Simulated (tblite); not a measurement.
# Frequency calculation of C4H4BF3Si2

The run: frequency calculation of C4H4BF3Si2. Method and program: GFN2-xTB harmonic vibrations, gas phase (tblite 0.8.0).

It belongs to a series of runs on one base structure; here: H on C replaced by BF2.

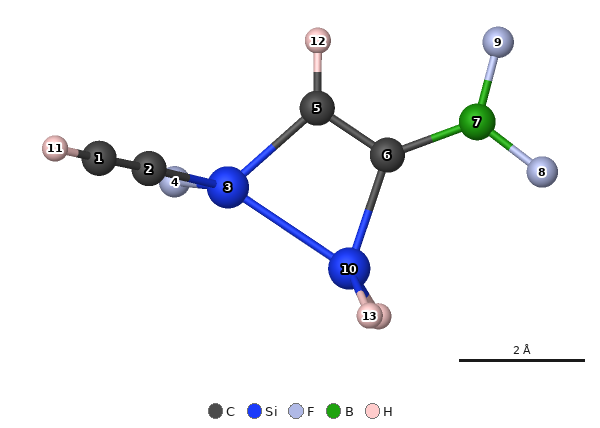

*The structure (ball-and-stick view, seen at a tilt; atoms are numbered from 1 in the order of the input).*

Summary:

- outcome: converged
- total energy: −802.7739 eV
- zero-point energy: 42.8030 kcal/mol
- hardware: 1 CPU thread, shared host
- wall time: 1 s
- peak memory: 0.18 GiB

Input:
```
{"job": {"kind": "ir", "xc": "GFN2-xTB", "basis": "xTB"}, "charge": 0, "multiplicity": 1}
C     -3.752570     0.340115     0.623223
C     -2.727914     0.034253     0.072883
Si    -1.129794    -0.469357    -0.711856
F     -1.537779    -0.776303    -2.256357
C      0.221045     0.877763    -0.594064
C      1.278964     0.252299    -0.028100
B      2.631842     0.895387     0.309060
F      3.577672     0.243890     0.973821
F      2.980413     2.129808    -0.020077
Si     0.710605    -1.557809     0.234844
H     -4.653298     0.618950     1.090933
H      0.227761     1.923042    -0.868481
H      0.669194    -1.975400     1.639611
H      1.503180    -2.537110    -0.517475
```

The first line tells a small driver script what to run in tblite; the rest is the geometry in Å.

Command:
```bash
OMP_NUM_THREADS=1 python <driver script> task.json out
```

The program's output:
```
mode    cm-1     km/mol
  1      19.6      0.09
  2      42.2      1.34
  3      68.4      0.46
  4      88.5      3.45
  5     117.2      2.00
  6     146.5      9.80
  7     170.4      3.52
  8     244.2      4.25
  9     254.1     39.28
 10     277.1     14.60
 11     298.6     33.36
 12     346.9      4.19
 13     370.6      1.95
 14     397.2     16.23
 15     467.8      7.64
 16     475.5     19.02
 17     584.6    162.11
 18     592.8    216.88
 19     605.0     48.49
 20     668.1      3.12
 21     681.8     41.28
 22     684.9     60.56
 23     745.9    117.27
 24     772.6    326.45
 25     798.5    186.15
 26     813.3     52.71
 27     929.4      6.34
 28    1181.9     33.55
 29    1226.3    369.47
 30    1281.3    564.12
 31    1551.1     95.18
 32    2199.6     41.33
 33    2208.3    431.16
 34    2222.9    233.43
 35    3055.2     45.96
 36    3353.1      0.06
```

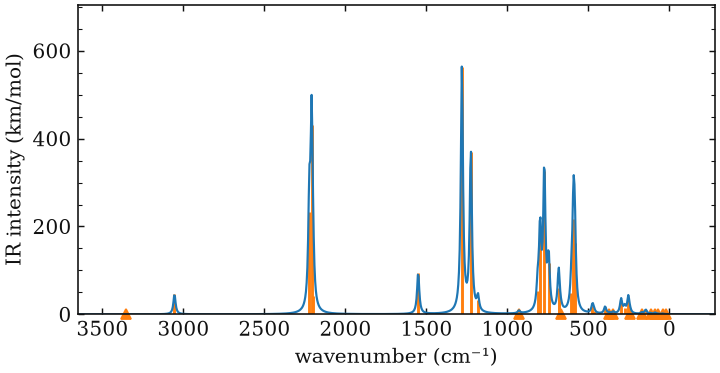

*Harmonic infrared spectrum, unscaled: sticks (degenerate modes added up, dark ones marked on the axis) with a Lorentzian envelope of 16 cm⁻¹ full width, scaled to the tallest stick.*

36 modes from 20 to 3353 cm⁻¹, none imaginary. The strongest line is at 1281 cm⁻¹ (564 km/mol).

Hardware used: one thread of Arm Neoverse N1. The machine was shared with other jobs.
